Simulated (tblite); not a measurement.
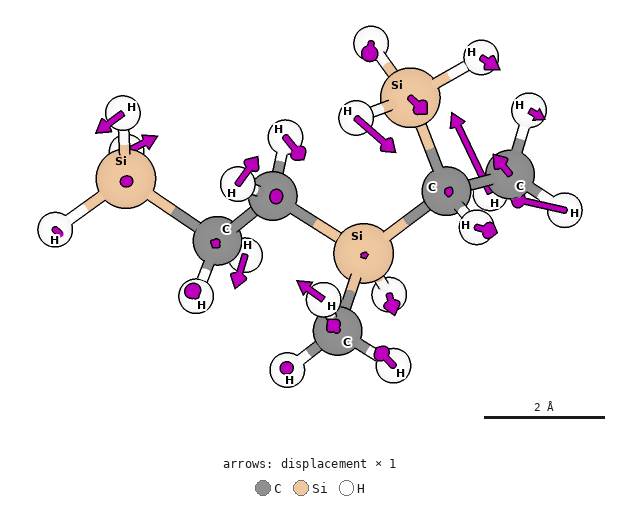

A relaxation of C$_{5}$H$_{18}$Si$_{3}$. The starting structure is drawn; purple arrows show the displacements, at their true length. The two geometries are superimposed by the best rigid fit.

The picture is a ball-and-stick view, seen from a free direction.

Method: GFN2-xTB geometry optimisation, gas phase in tblite 0.8.0. 

Question: Which element moves most?

Answer: Hydrogen: up to 1.58 Å, against 0.59 Å for silicon.

Question: What happened in the run?

Answer: The largest move after the best rigid fit is that of an H atom, 1.58 Å. By element the largest moves are H 1.58 Å, Si 0.59 Å, C 0.53 Å. Near-neighbour distances that change, for instance: C–Si 1.837 → 1.906 Å, C–Si 1.863 → 1.913 Å, C–H 1.123 → 1.091 Å, H–Si 1.510 → 1.480 Å. Among the angles between lasting bonds that change: C–C–H 114.0° → 109.1°, H–C–H 112.1° → 107.4°, Si–C–H 106.8° → 111.3°. Among other motions, groups turn about C–C by about 55°, C–Si by about 50°, C–Si by about 35°. Over 212 geometry steps the energy falls by 63.8 kJ/mol. Cost: 9.3 s on 1 thread of Intel(R) Xeon(R) Processor @ 2.50GHz (shared host).
